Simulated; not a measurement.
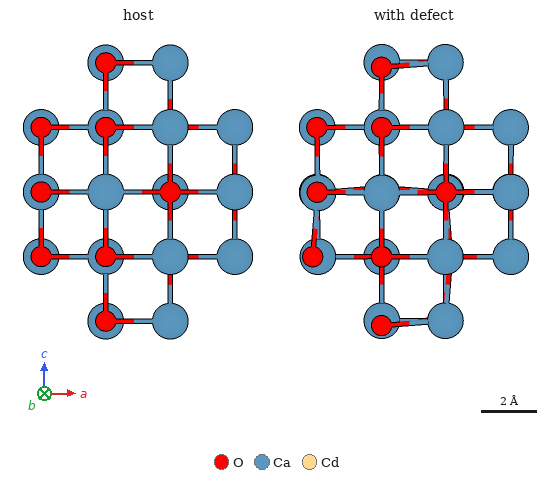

Left: perfect CaO. Right: the same region with a pair of point defects, after relaxing the atoms in a supercell of 64 sites. A ball-and-stick model of the atoms within 5.4 Å of one point, seen along the b axis.

These are results of an electronic-structure code, DFT, PBEsol, PAW, plane waves, not measurements. Set-up: plane-wave cutoff 420 eV; k-point mesh 1 × 1 × 1; mesh shifted by (0.25, 0.25, 0.25); collinear spin. Fermi-Dirac smearing of 0.01 eV. The axes drawn are those of the host's conventional cell.

> Which defect is it?

A calcium atom is replaced by cadmium and a calcium atom is taken out (a vacancy), the two sites 5.8 Å apart.

The charge state of the cell is 0.

> What does the relaxation do around it?

In the host the Ca atom has 6 O at 2.38 Å; the Cd atom ends with 6 O at 2.40 to 2.42 Å. Around the empty Ca site the host had 6 O at 2.38 Å; after relaxation the nearest atoms are 6 O at 2.54 to 2.55 Å. Of the host's atoms, an oxygen atom moves furthest from its site, by 0.16 Å. The cell's net moment is 2.00 μB.

Time and hardware: the PBEsol relaxation behind this (63 atoms in its input) took 5.1 s of wall time on one NVIDIA GB200 GPU, with 8 threads of Arm Neoverse V2. The machine was shared, and the program was a development build.
